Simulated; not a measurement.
# The 4-layer graphene (ABC) between two gates

Aim: screening and gap of the neutral 4-layer graphene (ABC) between oppositely charged gates.

Program: an electronic-structure code. Level of theory: plane-wave DFT, PBE-D3(BJ), built-in PAW, in the first sound run; inputs show where later runs differ. Results are calculated unless marked as measured.

## (1) Set-up

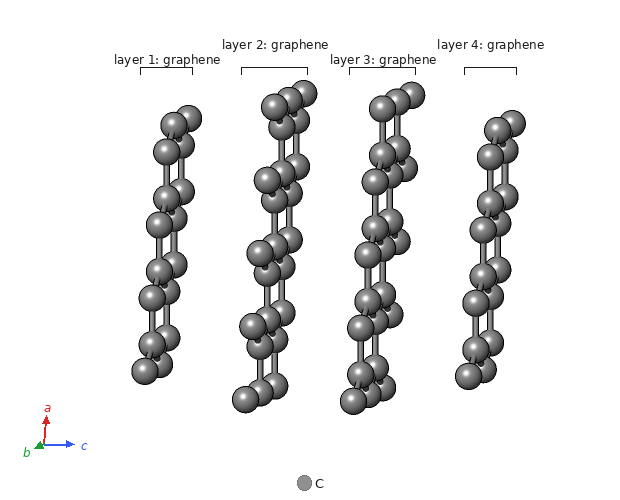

The starting structure, seen from the side, with the c axis across the page (carbon grey). 4×2×1 cells are drawn. Bonds to atoms that aren't drawn are left out. Some periodic images of atoms are drawn too.

The cell holds 8 atoms: 8 C. Cell: a = 2.467 Å, b = 2.467 Å, c = 28.050 Å, α = 90.0°, β = 90.0°, γ = 120.0°. Regions: layer 1: graphene, 2 atoms (2 C); layer 2: graphene, 2 atoms (2 C); layer 3: graphene, 2 atoms (2 C); layer 4: graphene, 2 atoms (2 C). Vacuum lies along c.

## (2) Relaxation

The starting cell is a guess, so the in-plane lattice and the atoms are relaxed first, with the slab cut off from its images along the normal. The program lengthens the vector along the normal by itself, so c and the volume that it reports differ from the typed ones.

input.yaml

```yaml
crystal:
  lattice:
    - [2.467, 0.0, 0.0]
    - [-1.2335, 2.1364846711, 0.0]
    - [0.0, 0.0, 28.05]
  atoms:
    - { symbol: C, position: [0.6666666667, 0.3333333333, 0.320855615] }
    - { symbol: C, position: [0.3333333333, 0.6666666667, 0.320855615] }
    - { symbol: C, position: [0.0, 0.0, 0.440285205] }
    - { symbol: C, position: [0.6666666667, 0.3333333333, 0.440285205] }
    - { symbol: C, position: [0.3333333333, 0.6666666667, 0.559714795] }
    - { symbol: C, position: [0.0, 0.0, 0.559714795] }
    - { symbol: C, position: [0.6666666667, 0.3333333333, 0.679144385] }
    - { symbol: C, position: [0.3333333333, 0.6666666667, 0.679144385] }
  periodic: [true, true, false]
kpoints:
  mp_grid: { grid: [18, 18, 1] }
hamiltonian:
  xc: pbe
  dispersion: d3bj
scf:
  occupations: { method: fermi_dirac, width: 0.05 }
  convergence: { dr2_threshold: 1.0e-09 }
relax:
  f_tol: 0.004
  max_steps: 90
  cell: {}
output:
  write_potential: true
  write_density: true
  volumetric_format: npy
```

On the command line:

```bash
> dft run input.yaml --threads 4 --pin off --max-ram 6144MiB --backend cpu --events-out ev --progress --plain --runs-dir out
```

Numbers of over 12 decimals in the logs are rounded to 6 here.

Log:

```text
Warning: crystal.periodic: the lattice vector that does not repeat stood 0.000° off the slab's normal, 28.050 Å along it as the deck builds it. The run solves the slab on a vector along the normal, 43.900 Å long, with every atom where it was (on the deck's vector they left 18.00 Å outside them, and the widest stretch free of ions among them is 3.35 Å). A fractional position that the run reports is one of the run's ce [...]
Warning: relax.cell: scf.convergence.dr2_threshold = 1e-9 eV is looser than the 1.99003737568e-10 eV advised for a relaxation that steers and ends on the stress (1e-10 eV for each atom of the cell: 8, times the square of relax.cell.stress_2d_tol = 0.05 N/m over 20.0 Å (the atoms' height at the walk's start and 5 Å past either face), 2.494e-2 GPa, over a crystal's default 0.05). What an SCF threshold leaves in a stress goes as its square root, and in the free energy as the threshold itself, and one threshold admits the most on a small cell: [figures from the program's tests cut] Set scf.convergence.dr2_threshold to 1.99003737568e-10 eV or tighter. [rest of the remark cut]
crystal.periodic: the lattice vector that does not repeat stood 0.000° off the slab's normal, 28.050 Å along it as the deck builds it. The run solves the slab on a vector along the normal, 43.900 Å long, with every atom where it was (on the deck's vector they left 18.00 Å outside them, and the widest stretch free of ions among them is 3.35 Å). A fractional position that the run reports is one of the run's cell, which [...]
Engine: dft, aarch64-unknown-linux-gnu
Pseudopotentials: kind: paw
Pseudopotential: C, paw, valence charge 4, recommended cutoff 420 eV (normal), C.paw
Functional definition: PBE
  parameter kappa = 0.804
  parameter beta = 0.066725
  exchange = pbe_x(kappa = kappa, mu = beta*pi^2/3)
  correlation = pbe_c(beta = beta)
Crystal: 8 atoms, lattice volume = 231.384 Å³
Basis set: ecut = 420 eV, 4365 PW (Γ), exchange–correlation on 36×36×600 points (8 copies of the dense FFT grid, shifted against one another)
Bands: 24, of which v1, the nominal top of the filled ones, is band 16 counted from 1 (15 counted from 0)
Symmetry: 12 space group operations
Space group: P-3m1 (ITA 164), of the structure as read, at distance tolerance 6.1e-5 Å
k-points: 37 of 324
Non-local potential: C, projectors of the file, l = 0: 2, l = 1: 2, l = 2: 1
PAW form: soft (Blöchl's): semilocal exchange-correlation on the pseudo side does not see the compensation charge
PAW one-centre angular grid: C, 110 points (default); XC on 64 Gauss nodes
Initial density: superposition of atomic densities (neutral atoms: chi_scale 0, normalization atom), corrected by the library's trained network
Initial wavefunctions: pseudopotential atomic-orbital guess
Functional: x = pbe(κ = 0.804, μ = 0.219515), c = pbe(β = 0.066725)
SCF iter   1: F=—  HF=-2008.558490 eV  |F-HF|=—  |Δ(HF+E_count)|=         —  Δρ=1.71e-3  dr2=7.17e-3  ethr=1.77e-3  ⟨swp⟩=18.1  Hψ=8754  notcnv=0  defer=1
preconditioner: auto → LDOS  [metal: Δε(μ)=0.342 eV  Ē_g=15.170 eV  σ=0.050 eV  W_gap=0.50  n_scr=26 (ndim 8)  ℏωp=13.8 eV  f_vac=0.685  D(μ)=0.13/eV (n_scr^D=4)  β→1.0]
SCF iter   2: F=—  HF=-2008.559624 eV  |F-HF|=—  |Δ(HF+E_count)|=   1.13e-3  Δρ=7.64e-4  dr2=4.62e-3  ethr=2.24e-5  ⟨swp⟩=4.3  Hψ=2687  notcnv=0  defer=104
SCF iter   3: F=—  HF=-2008.558415 eV  |F-HF|=—  |Δ(HF+E_count)|=   1.21e-3  Δρ=3.12e-4  dr2=9.56e-4  ethr=1.44e-5  ⟨swp⟩=3.6  Hψ=1778  notcnv=0  defer=104
SCF iter   4: F=—  HF=-2008.558202 eV  |F-HF|=—  |Δ(HF+E_count)|=   2.13e-4  Δρ=8.25e-5  dr2=2.13e-5  ethr=2.99e-6  ⟨swp⟩=3.0  Hψ=1431  notcnv=0  defer=101
SCF iter   5: F=—  HF=-2008.558200 eV  |F-HF|=—  |Δ(HF+E_count)|=   1.79e-6  Δρ=3.76e-5  dr2=2.10e-5  ethr=6.67e-8  ⟨swp⟩=3.4  Hψ=1938  notcnv=0  defer=101
SCF iter   6: F=—  HF=-2008.558201 eV  |F-HF|=—  |Δ(HF+E_count)|=   4.37e-7  Δρ=5.97e-6  dr2=6.43e-8  ethr=6.56e-8  ⟨swp⟩=2.5  Hψ=1247  notcnv=0  defer=101
SCF iter   7: F=—  HF=-2008.558119 eV  |F-HF|=—  |Δ(HF+E_count)|=   8.16e-5  Δρ=2.15e-6  dr2=7.86e-9  ethr=2.01e-10  ⟨swp⟩=3.5  Hψ=2031  notcnv=0  defer=101
SCF iter   8: F=—  HF=-2008.558119 eV  |F-HF|=—  |Δ(HF+E_count)|=   4.72e-8  Δρ=1.13e-6  dr2=2.47e-9  ethr=3.13e-12  ⟨swp⟩=11.0  Hψ=6205  notcnv=0
SCF iter   9: F=-2008.558119 eV  HF=-2008.558119 eV  |F-HF|=4.96e-10  |Δ(HF+E_count)|=   1.55e-9  Δρ=1.93e-7  dr2=3.96e-11  ethr=3.13e-12  ⟨swp⟩=9.3  Hψ=5234  notcnv=0
SCF 1 converged in 9 iterations: F = -2008.558119 eV  dr2 = 3.96e-11
  greatest PAW one-centre occupation: 0.672 electrons in one spin orbital (limit 2), on the C atom at site 7 (counted from 0), in its partial waves of l = 0
relax step   1: F+E_penalty+E_count = -2008.55811937 eV  Δ(F+E_penalty+E_count) = +0.000e0 eV  max|allowed force component| = 2.106e-2 eV/Å  Δτ_max = 0.0000 Å  P = -1.349 N/m  Ω = 231.384 Å³  fix = [c, alpha, beta]  reactions: c +0.000 N/m  (9 SCF iters, accepted)
Crystal: 8 atoms, lattice volume = 231.133 Å³
Initial density: handed on by an earlier stage of this run
Initial wavefunctions: those handed on with the density
iter 1 solved again at ethr=5.46e-4 eV; its pass at ethr=3.10e-3 eV (dr2=1.75e-1 eV) is discarded
SCF iter   1: F=—  HF=-2008.607688 eV  |F-HF|=—  |Δ(HF+E_count)|=         —  Δρ=9.39e-3  dr2=1.71e-1  ethr=5.46e-4  ⟨swp⟩=2.0  Hψ=7148  notcnv=0
preconditioner: auto → LDOS  [metal: Δε(μ)=0.297 eV  Ē_g=15.136 eV  σ=0.050 eV  W_gap=0.50  n_scr=26 (ndim 8)  ℏωp=13.8 eV  f_vac=0.680  D(μ)=0.13/eV (n_scr^D=4)  β→1.0]
SCF iter   2: F=—  HF=-2008.657911 eV  |F-HF|=—  |Δ(HF+E_count)|=   5.02e-2  Δρ=6.06e-3  dr2=3.48e-1  ethr=5.33e-4  ⟨swp⟩=4.8  Hψ=2884  notcnv=0  defer=52
SCF iter   3: F=—  HF=-2008.558428 eV  |F-HF|=—  |Δ(HF+E_count)|=   9.95e-2  Δρ=7.49e-4  dr2=2.99e-3  ethr=5.33e-4  ⟨swp⟩=3.8  Hψ=1970  notcnv=0  defer=112
SCF iter   4: F=—  HF=-2008.558226 eV  |F-HF|=—  |Δ(HF+E_count)|=   2.01e-4  Δρ=3.17e-4  dr2=1.16e-3  ethr=9.35e-6  ⟨swp⟩=3.1  Hψ=1885  notcnv=0  defer=113
SCF iter   5: F=—  HF=-2008.557956 eV  |F-HF|=—  |Δ(HF+E_count)|=   2.71e-4  Δρ=1.55e-4  dr2=3.73e-5  ethr=3.61e-6  ⟨swp⟩=2.8  Hψ=1470  notcnv=0  defer=111
SCF iter   6: F=—  HF=-2008.557960 eV  |F-HF|=—  |Δ(HF+E_count)|=   4.17e-6  Δρ=5.16e-5  dr2=3.84e-6  ethr=1.16e-7  ⟨swp⟩=3.0  Hψ=1567  notcnv=0  defer=111
SCF iter   7: F=—  HF=-2008.557964 eV  |F-HF|=—  |Δ(HF+E_count)|=   4.32e-6  Δρ=1.46e-5  dr2=5.48e-7  ethr=1.20e-8  ⟨swp⟩=2.4  Hψ=1467  notcnv=0  defer=111
SCF iter   8: F=—  HF=-2008.557883 eV  |F-HF|=—  |Δ(HF+E_count)|=   8.09e-5  Δρ=2.66e-6  dr2=1.72e-8  ethr=1.71e-9  ⟨swp⟩=3.0  Hψ=1672  notcnv=0  defer=111
[...]
SCF iter   4: F=—  HF=-2008.559744 eV  |F-HF|=—  |Δ(HF+E_count)|=   1.91e-3  Δρ=3.49e-4  dr2=1.63e-3  ethr=2.52e-5  ⟨swp⟩=3.0  Hψ=1829  notcnv=0  defer=59
SCF iter   5: F=—  HF=-2008.559378 eV  |F-HF|=—  |Δ(HF+E_count)|=   3.66e-4  Δρ=1.05e-4  dr2=7.95e-6  ethr=5.10e-6  ⟨swp⟩=2.8  Hψ=1454  notcnv=0  defer=74
SCF iter   6: F=—  HF=-2008.559342 eV  |F-HF|=—  |Δ(HF+E_count)|=   3.64e-5  Δρ=3.23e-5  dr2=2.75e-6  ethr=2.49e-8  ⟨swp⟩=3.2  Hψ=1959  notcnv=0  defer=74
SCF iter   7: F=—  HF=-2008.559259 eV  |F-HF|=—  |Δ(HF+E_count)|=   8.25e-5  Δρ=7.37e-6  dr2=2.49e-7  ethr=8.59e-9  ⟨swp⟩=2.4  Hψ=1506  notcnv=0  defer=74
SCF iter   8: F=—  HF=-2008.559259 eV  |F-HF|=—  |Δ(HF+E_count)|=   3.90e-8  Δρ=1.91e-6  dr2=4.17e-9  ethr=7.79e-10  ⟨swp⟩=3.3  Hψ=1535  notcnv=0  defer=74
SCF iter   9: F=-2008.559259 eV  HF=-2008.559259 eV  |F-HF|=1.68e-11  |Δ(HF+E_count)|=   5.71e-9  Δρ=6.48e-7  dr2=5.83e-10  ethr=3.13e-12  ⟨swp⟩=10.7  Hψ=6171  notcnv=0
SCF 3 converged in 9 iterations: F = -2008.559259 eV  dr2 = 5.83e-10
  greatest PAW one-centre occupation: 0.673 electrons in one spin orbital (limit 2), on the C atom at site 7 (counted from 0), in its partial waves of l = 0
relax step   3: F+E_penalty+E_count = -2008.55925907 eV  Δ(F+E_penalty+E_count) = -1.140e-3 eV  max|allowed force component| = 1.098e-2 eV/Å  Δτ_max = 0.0296 Å  P = +0.082 N/m  Ω = 231.014 Å³  energy of the carried Pulay correction = +3.630e-4 eV  fix = [c, alpha, beta]  reactions: c +0.000 N/m  (9 SCF iters, accepted)
[...]
relax step   4: F+E_penalty+E_count = -2008.55931452 eV  Δ(F+E_penalty+E_count) = -5.545e-5 eV  max|allowed force component| = 2.082e-3 eV/Å  Δτ_max = 0.0110 Å  P = -0.010 N/m  Ω = 231.039 Å³  energy of the carried Pulay correction = +3.377e-4 eV  fix = [c, alpha, beta]  reactions: c +0.000 N/m  (8 SCF iters, accepted)
[...]
relax step   5: F+E_penalty+E_count = -2008.55932499 eV  Δ(F+E_penalty+E_count) = -1.047e-5 eV  max|allowed force component| = 2.217e-4 eV/Å  Δτ_max = 0.0073 Å  P = -0.008 N/m  Ω = 231.040 Å³  energy of the carried Pulay correction = +3.370e-4 eV  fix = [c, alpha, beta]  reactions: c -0.000 N/m  (8 SCF iters, accepted)
Initial wavefunctions: pseudopotential atomic-orbital guess (no wavefunctions were taken with the density)
iter 1 solved again at ethr=2.62e-7 eV; its pass at ethr=3.10e-3 eV (dr2=8.37e-5 eV) is discarded
SCF iter   1: F=—  HF=-2008.559035 eV  |F-HF|=—  |Δ(HF+E_count)|=         —  Δρ=6.11e-6  dr2=1.18e-8  ethr=2.62e-7  ⟨swp⟩=6.1  Hψ=12372  notcnv=0  defer=1
eigensolver tolerance schedule: the retry pair's looser diagonalisation over-reported the residual by 7105.29 of it (diagonalisation noise at 1.50 of the residual, at the tolerance the schedule requests for it); recorded, not acted on — ethr = c·dr2/N_el stays at c = 1.0e-1
preconditioner: auto → LDOS  [metal: Δε(μ)=0.322 eV  Ē_g=15.142 eV  σ=0.050 eV  W_gap=0.50  n_scr=26 (ndim 8)  ℏωp=13.8 eV  f_vac=0.683  D(μ)=0.13/eV (n_scr^D=4)  β→1.0]
SCF iter   2: F=—  HF=-2008.558919 eV  |F-HF|=—  |Δ(HF+E_count)|=   1.16e-4  Δρ=1.09e-6  dr2=2.09e-9  ethr=3.68e-11  ⟨swp⟩=4.7  Hψ=2737  notcnv=0
SCF iter   3: F=—  HF=-2008.558919 eV  |F-HF|=—  |Δ(HF+E_count)|=  9.72e-10  Δρ=6.57e-7  dr2=2.13e-9  ethr=3.13e-12  ⟨swp⟩=21.7  Hψ=8143  notcnv=0
SCF iter   4: F=-2008.558919 eV  HF=-2008.558919 eV  |F-HF|=1.73e-11  |Δ(HF+E_count)|=  3.29e-10  Δρ=1.75e-7  dr2=1.19e-10  ethr=3.13e-12  ⟨swp⟩=8.0  Hψ=5695  notcnv=0
SCF 6 converged in 4 iterations: F = -2008.558919 eV  dr2 = 1.19e-10
relax step   6: F+E_penalty+E_count = -2008.55891923 eV  Δ(F+E_penalty+E_count) = +4.058e-4 eV  max|allowed force component| = 2.299e-4 eV/Å  Δτ_max = 0.0000 Å  P = -0.020 N/m  Ω = 231.040 Å³  fix = [c, alpha, beta]  reactions: c -0.000 N/m  stress off target by 2.03e-2 N/m on what of the cell is left free  SCF on the basis re-selected at this cell (its energy is not comparable with the rows above)  (4 SCF iters)
basis re-selected at this cell: Δ(F+E_penalty+E_count) = +4.058e-4 eV, ΔP = -0.012 N/m vs the last step (what re-selecting the basis moved, of the pressure what is left beyond the Pulay correction that the steps carried, after the strain that the cell walked since its last selection, with what the two solves' SCF thresholds leave and, on support functions, any second-order correction that the steps lacked; it is no m [...]
WARN: The output density's exchange-correlation potential varies sharply where the density is thin. Do not read a vacuum level from v_tot or v_xc, or from such a field of the output density. On a cell that repeats whose density bears no net charge and no dipole along the vacuum's axis use v_es (v_loc + v_h of the components); under efield.dipole_correction with no amplitude use v_es + v_field, which holds any externa [...]
SCF converged after 4 iterations
Free energy (F): -2008.558919 eV
Harris-Foulkes:  -2008.558919 eV  (|F-HF|=1.73e-11)
Internal energy: -2008.558018 eV  (E = F + TS)
E sigma→0 (E₀):  -2008.558468 eV
Entropy (-TS):   -0.000902 eV (-0.113 meV/atom)
Fermi energy:    -4.275720 eV
--- Per-component energies (eV) ---
  E_band       = -429.375489
  E_kinetic    = 727.297429
  E_local      = -117210.471986  (includes V_loc(G=0)·N_el)
  E_nonlocal   = 218.411986
  E_hartree    = 58182.648276
  E_xc         = -384.032154
  E_vxc        = -475.480449  (∫ρ·V_xc dr)
  E_paw        = -794.752753  (= ΣΔE_a)
  E_vpaw       = -54.429124  (= ΣTr[D̂ρ^β])
  E_aug_tail   = 0.000060  (compensation charges beyond the density's cutoff)
  E_ewald      = 57253.433652
  E_disp       = -1.092527  (pairwise vdW)
  E_smearing   = -0.000902  (= −TS)
  E_closure    = -0.000000  (closes the sum)
  Σ components = -2008.558919   (vs F -2008.558919, Δ=0.00e0)
--- Forces (eV/Å), atoms counted from 1 ---
  atom   1  C     -0.00000000     0.00000000    -0.00017545
  atom   2  C      0.00000000    -0.00000000     0.00011501
  atom   3  C      0.00000000     0.00000000     0.00002466
  atom   4  C      0.00000000    -0.00000000     0.00022993
  atom   5  C      0.00000000     0.00000000    -0.00022993
  atom   6  C     -0.00000000    -0.00000000    -0.00002466
  atom   7  C      0.00000000     0.00000000    -0.00011501
  atom   8  C      0.00000000    -0.00000000     0.00017545
  max |Σ_I F_I| component: 1.48e-16 eV/Å
--- 2D stress c σ (N/m, compression-positive) ---
       -0.020256      -0.000000       0.000000
       -0.000000      -0.020256       0.000000
        0.000000       0.000000      -0.000000
  P = ½ c Tr σ = -0.0203 N/m
--- Band table (eV; the first three rows and the last of 37) ---
  k-point 0: bands = [... 12 lower, -7.3033, -7.3033, -7.3006, -7.3006, -0.7432, -0.6618, 0.3828, 0.5249, ... 4 higher]
  k-point 1: bands = [... 12 lower, -7.4729, -7.4661, -7.4594, -7.4551, -0.6453, -0.5631, 0.4801, 0.6256, ... 4 higher]
  k-point 2: bands = [... 12 lower, -7.8929, -7.8839, -7.8747, -7.8683, -0.3516, -0.2671, 0.7715, 0.9274, ... 4 higher]
  k-point 36: bands = [... 12 lower, -4.6150, -4.5978, -4.5978, -4.2756, -4.2756, -3.9658, -3.9597, -3.9597, ... 4 higher]
  the weakly bound empty levels are not read free of the cell's end (no_gap_told)
--- Relaxed structure (5 steps of the walk, 4 accepted, 1 SCFs on fresh bases) ---
  F+E_penalty+E_count = -2008.55891923 eV   max|allowed force component| = 2.299e-4 eV/Å   (the final SCF, on the basis selected at the relaxed cell)
  cell:  # Å, volume = 231.0402 Å³
    - [2.465166, 0.0, 0]
    - [-1.232583, 2.134897, 0]
    - [0, 0, 43.900000]
  atoms:
    - { symbol: C, position: [0.666667, 0.333333, 0.203940] }
    - { symbol: C, position: [0.333333, 0.666667, 0.203928] }
    - { symbol: C, position: [0, 0, 0.281065] }
    - { symbol: C, position: [0.666667, 0.333333, 0.281041] }
    - { symbol: C, position: [0.333333, 0.666667, 0.357911] }
    - { symbol: C, position: [0, 0, 0.357887] }
    - { symbol: C, position: [0.666667, 0.333333, 0.435024] }
    - { symbol: C, position: [0.333333, 0.666667, 0.435012] }
```

Elapsed: 23 s, on 4 threads of Arm Neoverse V2, shared host; peak memory 0.62 GiB; 86 s of CPU time.

The steps of the relaxation:

| step | energy less that of the first step (eV) | largest force component (eV/Å) | volume (Å³) |
| --- | --- | --- | --- |
| 1 | 0.0000 | 0.0211 | 231.38 |
| 2 | 0.0002 | 0.0249 | 231.13 |
| 3 | -0.0011 | 0.0110 | 231.01 |
| 4 | -0.0012 | 0.0021 | 231.04 |
| 5 | -0.0012 | 0.0002 | 231.04 |
| 6* | -0.0008 | 0.0002 | 231.04 |

Relaxation steps marked * repeat the geometry before them on a plane-wave basis chosen anew for their cell, so energy and pressure can jump there. Relaxation step 2 was tried and not accepted.

The run keeps the 12 symmetry operations that it works with, so distortions that break them were not tested.

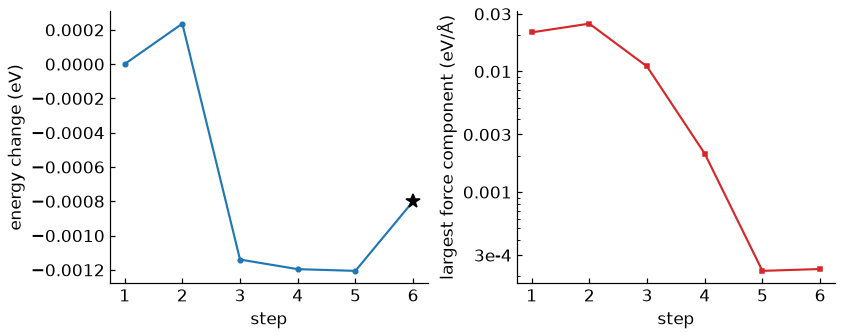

Energy and largest force along the relaxation. Stars mark steps on a basis chosen anew.

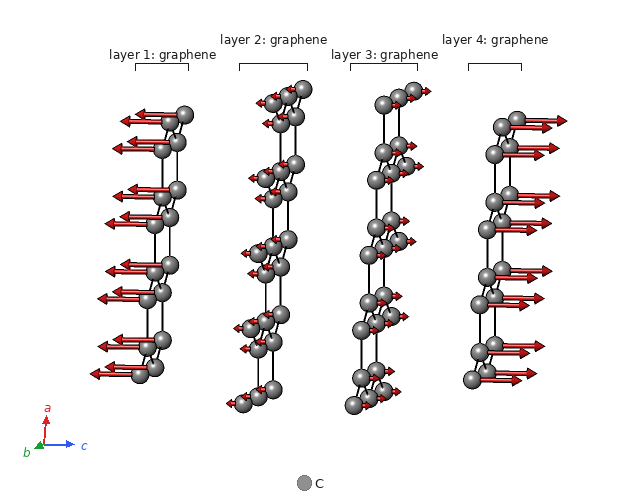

Displacements in the relaxation, exaggerated, measured against the changing cell; the longest in the cell stands for 0.05 Å. Bonds to atoms that aren't drawn are left out. 4×2×1 cells are drawn. Some periodic images of atoms are drawn too.

```
cell as run  before  after  change
      a (Å)   2.467  2.465  -0.1 %
      b (Å)   2.467  2.465  -0.1 %
```

The atoms that moved most (Å, along periodic axes as changes of fractional coordinates times the final cell, across vacuum about the mean position):

```csv
atom,dx,dy,dz,length
C2,0.000,0.000,-0.048,0.048
C7,0.000,0.000,0.048,0.048
C1,0.000,0.000,-0.047,0.047
C8,0.000,0.000,0.047,0.047
C5,0.000,0.000,0.012,0.012
C4,0.000,0.000,-0.012,0.012
C6,0.000,0.000,0.011,0.011
C3,0.000,0.000,-0.011,0.011
```

This step gave:

```
energy at zero smearing : -2008.5585 eV
```

The lattice constant a goes from 2.467 to 2.465 Å.

(Continued in part 2 of 3.)

[Logs are printed without paths, hosts, clocks, repeated set-up lines and the standing remarks that a program may print on its own settings, such as how far it seeks lower states.]

[Hosts, paths, dates, database ids (printed as entryN), source tags and the programs' standing remarks are cut or masked in the printed files.]

[Maps of the electrostatic potential energy from the program leave out the sawtooth potential of an applied field or a dipole correction, so their vacuum need not be flat; planar profiles and work functions include it.]
